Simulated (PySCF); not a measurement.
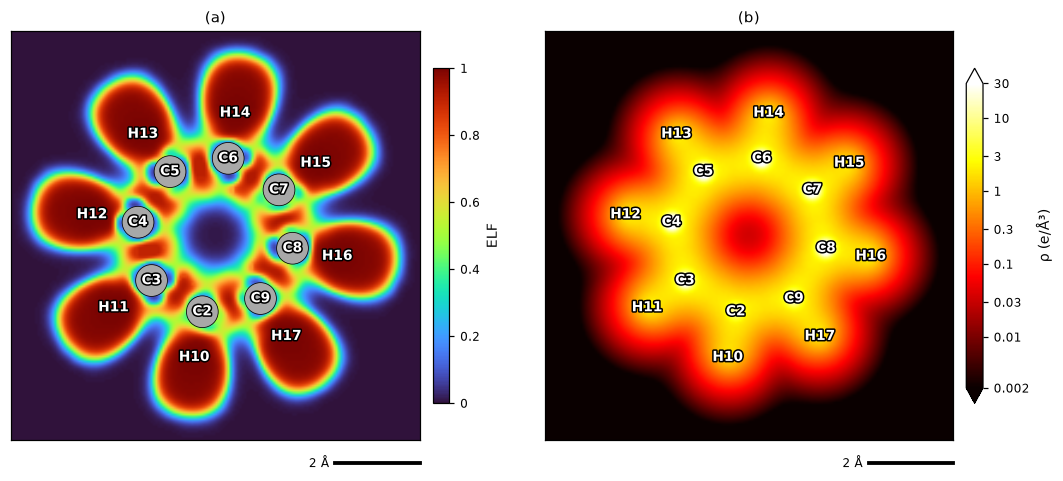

Figure 1: C$_{8}$H$_{8}$Cl$_{2}$La (charge −1). (a) ELF; (b) electron density on the plane of atoms C4, C5 and C6. Grey discs cover the atomic cores in the ELF map.

Core potentials replace the inner electrons of La.

Computed with RKS r2SCAN, La lcecp-1-SVP with ECP46, C def2-SVP, H def2-SVP, Cl def2-SVP; non-relativistic Hamiltonian with scalar-relativistic core potentials where named; density fitting in PySCF.

```yaml
atoms:
  - { symbol: La, position_ang: [0.0000, 0.0000, -0.2989] }
  - { symbol: C, position_ang: [1.7851, 0.4785, 1.8144] }
  - { symbol: C, position_ang: [0.9292, 1.6075, 1.7473] }
  - { symbol: C, position_ang: [-0.4817, 1.7952, 1.7313] }
  - { symbol: C, position_ang: [-1.6026, 0.9254, 1.7965] }
  - { symbol: C, position_ang: [-1.7851, -0.4785, 1.8144] }
  - { symbol: C, position_ang: [-0.9292, -1.6075, 1.7473] }
  - { symbol: C, position_ang: [0.4817, -1.7952, 1.7313] }
  - { symbol: C, position_ang: [1.6026, -0.9254, 1.7965] }
  - { symbol: H, position_ang: [2.8423, 0.7574, 1.7392] }
  - { symbol: H, position_ang: [1.4810, 2.5500, 1.6500] }
  - { symbol: H, position_ang: [-0.7678, 2.8489, 1.6301] }
  - { symbol: H, position_ang: [-2.5526, 1.4660, 1.7150] }
  - { symbol: H, position_ang: [-2.8423, -0.7574, 1.7392] }
  - { symbol: H, position_ang: [-1.4810, -2.5500, 1.6500] }
  - { symbol: H, position_ang: [0.7678, -2.8489, 1.6301] }
  - { symbol: H, position_ang: [2.5526, -1.4660, 1.7150] }
  - { symbol: Cl, position_ang: [2.0786, 0.0011, -2.0683] }
  - { symbol: Cl, position_ang: [-2.0786, -0.0011, -2.0683] }
```

**Read the bonding off the picture.**

- The section cuts through C and H sites.
- C–C (1.42 Å): the density is about 1.9 e/Å³ at the midpoint; the ELF peaks at about 0.95 between the atoms (a covalent bond).
- C–H (1.10 Å): the density is about 1.9 e/Å³ at the midpoint; the ELF climbs to about 1 towards the hydrogen, as it does in any bond to H; an ordinary covalent bond to hydrogen.

Time and hardware: the PySCF run behind this (19 atoms in its input) took 27 s of wall time on 4 threads of AMD EPYC 7R13 (Zen 3). The host was shared, so the time is rough.
